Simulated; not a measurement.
# Ag(100) / 5.5 Å vacuum / Fe(100) under bias, part 2 of 2

How does Ag(100) / 5.5 Å vacuum / Fe(100) conduct as the bias rises, and where does the voltage fall?

unnamed code; plane-wave DFT, PBE, PAW files, collinear spin; density and current solved under bias between two reservoirs (Landauer), atoms on ideal sites; PAW set soft_1.

So far: Starting point; Current against voltage.

## (2) Current against voltage (continued)

Curves for up to five of the biases; the window between the two Fermi levels is ±V/2. Table of transmission per spin, zone mean, spin down by energy, zero at the mean Fermi level; read off at these points:

| energy (eV) | 0 V | 0.8 V | -0.8 V | 1.6 V | -1.6 V |
| --- | --- | --- | --- | --- | --- |
| -1.00 | - | - | - | 0.00452 | 0.00163 |
| -0.80 | - | - | - | 0.00290 | 0.00216 |
| -0.72 | - | - | - | 0.0529 | 0.00227 |
| -0.60 | - | 0.00686 | 0.00379 | 0.0170 | 0.00225 |
| -0.40 | - | 0.00631 | 0.00804 | 0.0354 | 0.00297 |
| -0.32 | - | 0.0425 | 0.0114 | 0.0453 | 0.00811 |
| -0.20 | 0.00977 | 0.0304 | 0.0198 | 0.0649 | 0.00541 |
| 0.00 | 0.0187 | 0.0531 | 0.0245 | 0.0718 | 0.0115 |
| 0.04 | 0.0749 | 0.0582 | 0.0266 | 0.0835 | 0.0147 |
| 0.14 | 0.0545 | 0.0638 | 0.0325 | 0.0686 | 0.0233 |
| 0.20 | 0.0297 | 0.0765 | 0.0157 | 0.0705 | 0.0302 |
| 0.29 | - | 0.0727 | 0.00862 | 0.0899 | 0.0300 |
| 0.40 | - | 0.0990 | 0.0723 | 0.0592 | 0.0370 |
| 0.43 | - | 0.106 | 0.0707 | 0.0550 | 0.0398 |
| 0.60 | - | 0.0869 | 0.0389 | 0.0375 | 0.0241 |
| 0.80 | - | - | - | 0.0199 | 0.0817 |
| 1.00 | - | - | - | 0.0276 | 0.0444 |

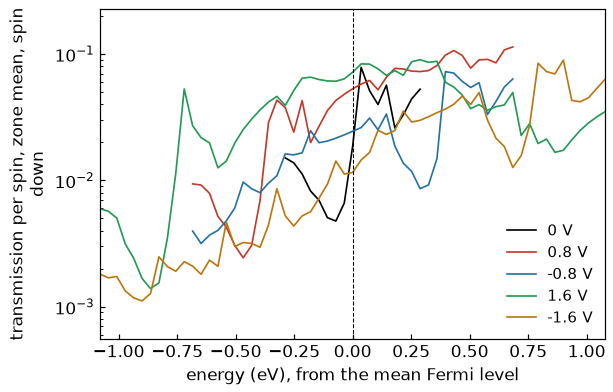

Transmission per spin, zone mean, spin down against energy.

Open channels of the leads at 0 V, zone mean against energy, zero at the Fermi level:

| energy (eV) | channels left up | channels_left down | channels right up | channels_right down |
| --- | --- | --- | --- | --- |
| -0.288 | 0.923 | 0.923 | 2.15 | 1.37 |
| -0.252 | 0.923 | 0.923 | 2.32 | 1.31 |
| -0.216 | 0.923 | 0.923 | 2.28 | 1.18 |
| -0.180 | 0.923 | 0.923 | 2.19 | 1.11 |
| -0.144 | 0.883 | 0.883 | 2.21 | 1.03 |
| -0.108 | 0.883 | 0.883 | 2.05 | 0.969 |
| -0.072 | 0.883 | 0.883 | 1.97 | 0.949 |
| -0.036 | 0.923 | 0.923 | 1.99 | 0.949 |
| 0.000 | 0.923 | 0.923 | 1.91 | 0.908 |
| 0.036 | 0.923 | 0.923 | 2.07 | 0.898 |
| 0.072 | 0.923 | 0.923 | 1.80 | 0.949 |
| 0.108 | 0.923 | 0.923 | 1.63 | 0.949 |
| 0.144 | 0.883 | 0.883 | 1.34 | 0.847 |
| 0.180 | 0.883 | 0.883 | 1.34 | 0.786 |
| 0.216 | 0.923 | 0.923 | 1.24 | 0.929 |
| 0.252 | 0.923 | 0.923 | 1.16 | 0.969 |
| 0.288 | 0.923 | 0.923 | 1.14 | 0.929 |

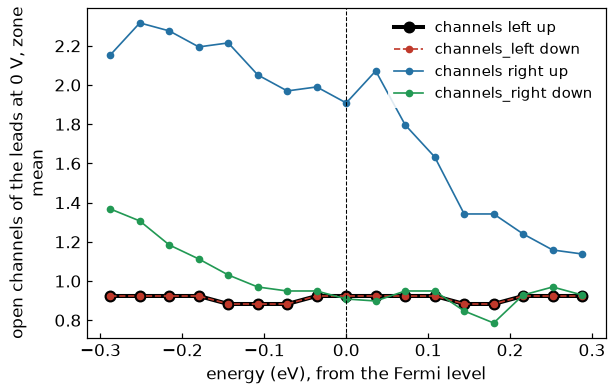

Open channels of the leads at 0 V, zone mean, plotted against energy.

Hartree potential energy less that at 0 V, planar mean against z:

| z (Å) | 0.8 V (eV) | -0.8 V (eV) | 1.6 V (eV) | -1.6 V (eV) |
| --- | --- | --- | --- | --- |
| 10 | 0.397 | -0.401 | 0.799 | -0.806 |
| 20 | 0.386 | -0.390 | 0.776 | -0.783 |
| 30 | 0.386 | -0.395 | 0.777 | -0.783 |
| 40 | -0.390 | 0.391 | -0.782 | 0.778 |
| 50 | -0.398 | 0.397 | -0.792 | 0.791 |
| 60 | -0.336 | 0.339 | -0.668 | 0.675 |

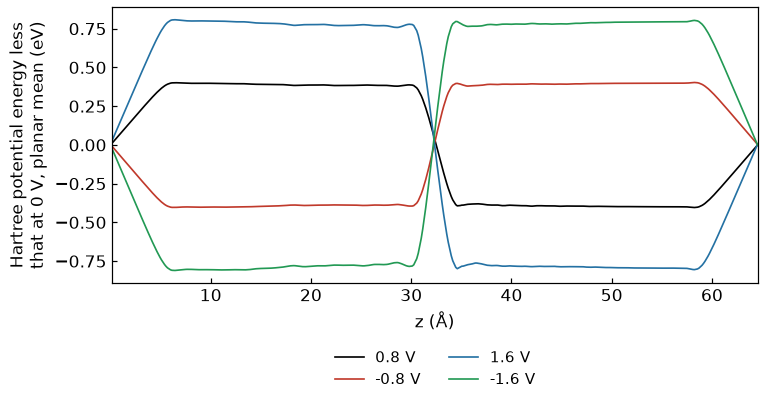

Hartree potential energy less that at 0 V, planar mean against z.

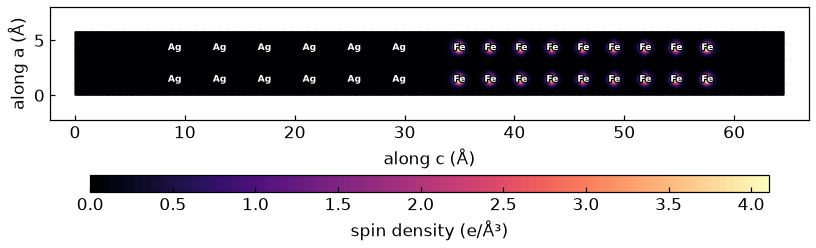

Spin density in the ca plane at fractional y = 0.500, with atoms of Ag and Fe within 0.2 Å of it.

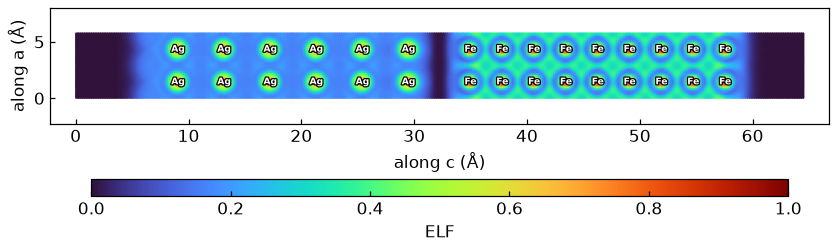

ELF in the ca plane at fractional y = 0.500, with atoms of Ag and Fe within 0.2 Å of it. It is the smooth field of the valence electrons, not physical close to the nuclei.

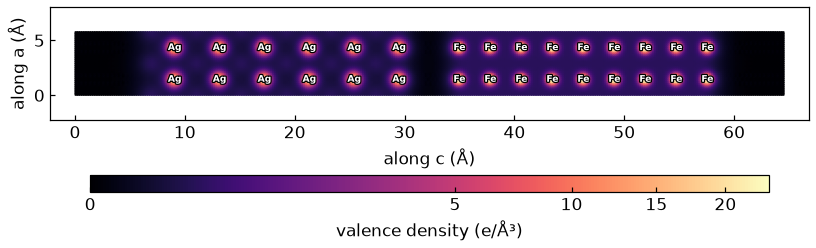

Valence density in the ca plane at fractional y = 0.500, with atoms of Ag and Fe within 0.2 Å of it. It is the smooth field of the valence electrons, not physical close to the nuclei. The colour scale is stretched toward low values.

The biased cycles converged, and the potential of a lead differs from one period to the next by at most 91 meV, more than the few hundredths of an eV wanted.

By hand: at 1.6 V the transmission averages 0.0413 per spin between −V/2 and V/2, so I ≈ G0 T V = 7.748×10⁻⁵ S × 0.0413 × 1.6 V = 5.1e-6 A, against 5.1e-6 A from the program's sum.

## (3) Differences of the sweep

e

This step: plane-wave DFT, PBE, PAW files, collinear spin; density and current solved under bias between two reservoirs (Landauer), differences of the sweep; PAW set soft_1.

The dI/dV by differences by bias:

| bias (V) | dI/dV by differences (G0 a cell) |
| --- | --- |
| -1.200 | 0.0237 |
| -0.400 | 0.0263 |
| 0.400 | 0.0427 |
| 1.200 | 0.0403 |

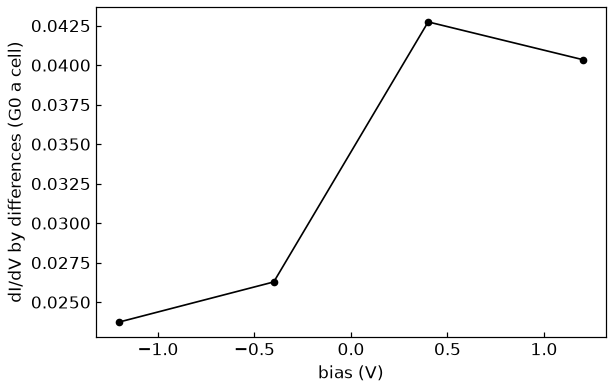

dI/dV by differences, plotted against bias.

Rectification, by row:

| \|V\| (V) | I(+V) / \|I(-V)\| |
| --- | --- |
| 0.8 | 1.626 |
| 1.6 | 1.661 |

## (4) Outcome

```json
{
  "conductance at 0 V": "3.0e13 S/m²",
  "current density at -1.6 V": "-3.71e13 A/m²",
  "current density at -0.8 V": "-1.95e13 A/m²",
  "current density at 0.8 V": "3.17e13 A/m²",
  "current density at 1.6 V": "6.17e13 A/m²",
  "voltage drop at 1.6 V": "1.56 V"
}
```

The junction passes 6.2e13 A/m² at 1.6 V and has a conductance of 3.0e13 S/m² at 0 V. With 0.032 G0 per surface cell the junction is in the tunnelling regime. 97.4 % of the bias falls between the cuts in the two leads at 1.6 V, the rest at the reservoirs. From 0.8 to 1.6 V in size, I/V changes by a factor of 0.97 on the positive branch (near linear) and 0.95 on the negative one (near linear). The conductance at 0 V is 0.75 times I/V at 0.8 V: the window of that bias is wider than the energies solved at 0 V, so the cause isn't traced. At ±1.6 V the current is 1.7 times larger when the lower lead has the higher Fermi level, and the half mesh gives the same sense (1.6). The leads' potential fails to repeat by up to 91 meV, more than the few hundredths of an eV wanted. On every other k-point the current differs by up to 24 % (at 0.8 V), so the mesh isn't converged. One magnetic start was tried, and the two spins conduct in parallel without mixing. Fe(100) is stretched by 0.80 % in plane to fit Ag(100), at its own atomic volume.

Measured cost of a run of the study that this comes from (SCF and current under bias, PBE, spin-polarised, Fe17Ag12, 29 atoms, k-mesh 7×7×1, cutoff 420 eV): 75 min on 4 threads of Arm Neoverse V1, shared host.

[Logs are printed without paths, hosts, clocks, repeated set-up lines and the standing remarks that a program may print on its own settings, such as how far it seeks lower states.]

[Hosts, paths, dates, database ids (printed as entryN), source tags and the programs' standing remarks are cut or masked in the printed files.]
